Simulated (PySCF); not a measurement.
# NMR shielding calculation of C8H11NO

- system: C8H11NO, SMILES CC[C@@]12CC[C@@H](C#N)[C@@H]1O2
- method: GIAO LDA/def2-SVP NMR shielding, non-relativistic, gas phase (PySCF 2.14.0)

The geometry comes from this level: GFN1-xTB. Figures and captions count atoms from 1; the log counts them from 0 in places.

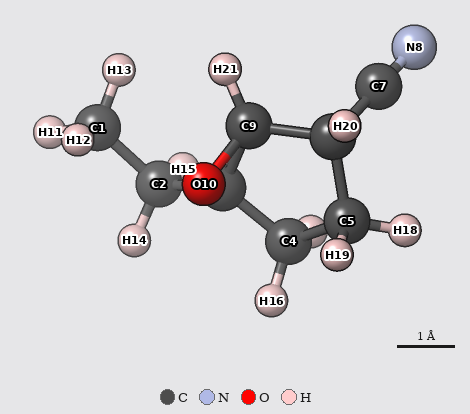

The structure as given in the input (ball-and-stick view, seen at a tilt; atoms are numbered from 1 in the order of the input).

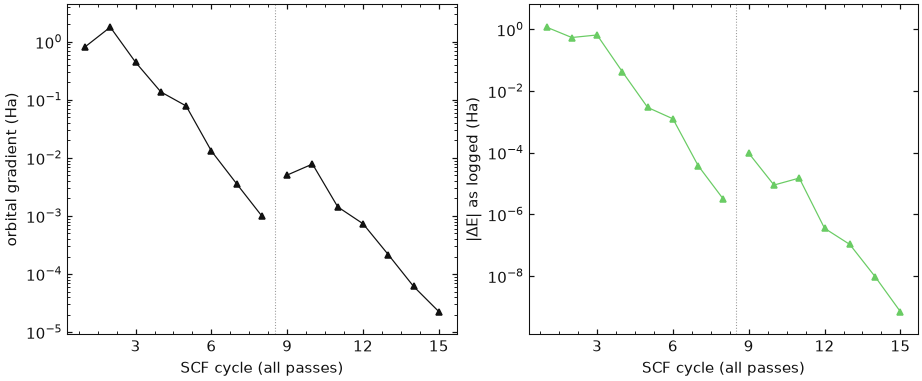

Convergence of the self-consistent field: orbital gradient and size of the energy change against the SCF cycle. The dotted line marks the change from a coarse to the final integration grid. The first 8 cycles use a coarse grid, the final grid takes over at cycle 9, and the field converges after 15 cycles in all.

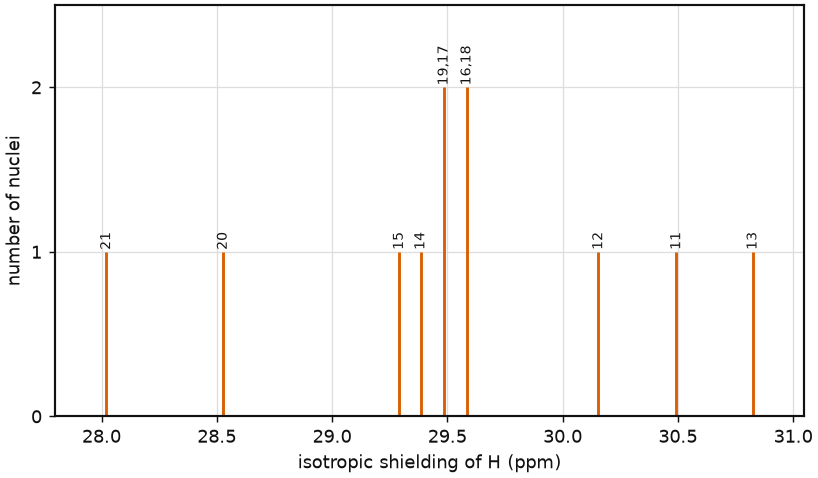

Isotropic shieldings of the hydrogen nuclei in this fixed geometry, labelled by atom number; shielding grows to the right, so chemical shift grows to the left. The least shielded is H21 (28.0 ppm), the most shielded H13 (30.8 ppm).

The input that produced these results follows, with the program's output.

Input:
```
{"job": {"xc": "LDA", "basis": "def2-SVP", "kind": "nmr", "pop": false}, "charge": 0, "multiplicity": 1}
C      2.648435     0.520214     0.705222
C      1.652137    -0.636880     0.675435
C      0.417267    -0.324207    -0.144315
C     -0.672597    -1.382947    -0.264327
C     -1.837517    -0.648827    -0.946563
C     -1.686358     0.845758    -0.572440
C     -2.428109     1.177504     0.633827
N     -2.998341     1.419895     1.599895
C     -0.184364     0.997329    -0.328379
O      0.587132     0.402838    -1.340210
H      3.567640     0.203660     1.197642
H      2.884570     0.836420    -0.310827
H      2.239414     1.371252     1.250988
H      2.133818    -1.519479     0.242131
H      1.339209    -0.894488     1.692277
H     -0.341518    -2.237330    -0.857013
H     -0.951095    -1.734652     0.732664
H     -2.806852    -1.045077    -0.641874
H     -1.745078    -0.743966    -2.030229
H     -2.024707     1.489703    -1.390930
H      0.197994     1.920222     0.096555
```

The first line tells a small driver script what to run in PySCF; the rest is the geometry in Å.

Launch command:
```bash
OMP_NUM_THREADS=1 python <driver script> task.json out
```

Output:
```
coarse grid: 17656 points
cycle   1  E = -436.9509517132  dE =  1.183e+00  |g| = 8.152e-01  |ddm| = 5.281e+00
cycle   2  E = -436.4059183318  dE =  5.450e-01  |g| = 1.786e+00  |ddm| = 5.625e+00
cycle   3  E = -437.0643613356  dE = -6.584e-01  |g| = 4.440e-01  |ddm| = 4.586e+00
cycle   4  E = -437.1066038148  dE = -4.224e-02  |g| = 1.369e-01  |ddm| = 4.976e-01
cycle   5  E = -437.1095486287  dE = -2.945e-03  |g| = 7.851e-02  |ddm| = 2.540e-01
cycle   6  E = -437.1108076681  dE = -1.259e-03  |g| = 1.314e-02  |ddm| = 1.325e-01
cycle   7  E = -437.1108455818  dE = -3.791e-05  |g| = 3.582e-03  |ddm| = 2.431e-02
cycle   8  E = -437.1108486684  dE = -3.087e-06  |g| = 9.927e-04  |ddm| = 6.376e-03
final grid: 170960 points
cycle   9  E = -437.2325120760  dE = -9.670e-05  |g| = 5.067e-03  |ddm| = 9.668e-02
cycle  10  E = -437.2325031339  dE =  8.942e-06  |g| = 7.838e-03  |ddm| = 1.334e-02
cycle  11  E = -437.2325182061  dE = -1.507e-05  |g| = 1.433e-03  |ddm| = 9.262e-03
cycle  12  E = -437.2325185600  dE = -3.539e-07  |g| = 7.344e-04  |ddm| = 2.288e-03
cycle  13  E = -437.2325186657  dE = -1.058e-07  |g| = 2.157e-04  |ddm| = 7.016e-04
cycle  14  E = -437.2325186753  dE = -9.566e-09  |g| = 6.120e-05  |ddm| = 3.915e-04
cycle  15  E = -437.2325186760  dE = -7.007e-10  |g| = 2.250e-05  |ddm| = 1.418e-04
converged SCF energy = -437.2325186760

GIAO shielding tensors (ppm)
atom      isotropic    diamagn.    paramagn.     s11        s22        s33       span
  0 C      185.908     247.325     -61.416    175.062    185.424    197.240     22.178
  1 C      168.361     249.282     -80.921    154.067    165.629    185.387     31.319
  2 C      122.573     255.671    -133.098     74.224    113.843    179.652    105.428
  3 C      161.233     252.271     -91.037    137.456    160.696    185.547     48.091
  4 C      165.478     252.438     -86.959    140.511    171.947    183.976     43.465
  5 C      163.768     263.573     -99.805    146.411    167.492    177.401     30.990
  6 C       79.115     273.646    -194.531    -30.572    -21.502    289.417    319.989
  7 N       -8.557     331.159    -339.716   -164.714   -155.253    294.297    459.012
  8 C      132.377     258.441    -126.064     91.643    131.533    173.955     82.313
  9 O      298.193     394.292     -96.099    161.800    354.616    378.163    216.363
 10 H       30.494      26.495       3.998     25.328     27.695     38.458     13.130
 11 H       30.155      31.138      -0.983     24.670     30.265     35.531     10.861
 12 H       30.825      31.959      -1.134     25.583     29.994     36.896     11.312
 13 H       29.384      30.062      -0.679     23.740     29.372     35.039     11.299
 14 H       29.291      32.250      -2.960     24.507     28.958     34.408      9.901
 15 H       29.572      30.647      -1.075     25.212     27.959     35.545     10.333
 16 H       29.486      33.265      -3.778     24.794     28.468     35.198     10.404
 17 H       29.596      29.028       0.568     24.854     27.594     36.339     11.484
 18 H       29.482      30.620      -1.138     25.013     26.357     37.077     12.064
 19 H       28.527      27.132       1.395     24.412     26.542     34.626     10.214
 20 H       28.021      36.176      -8.155     21.384     28.183     34.496     13.113
```

Summary:

- outcome: converged
- total energy: −437.232519 hartree
- HOMO: −6.49 eV
- LUMO: −0.34 eV
- dipole moment: 2.73 D
- isotropic shielding, C: 79.1 to 185.9 ppm
- isotropic shielding, N: −8.6 ppm
- isotropic shielding, O: 298.2 ppm
- isotropic shielding, H: 28.0 to 30.8 ppm
- hardware: 1 CPU thread, shared host
- wall time: 40 s
- peak memory: 0.9 GiB

Hardware: one thread of Arm Neoverse V1. The machine was shared with other jobs.
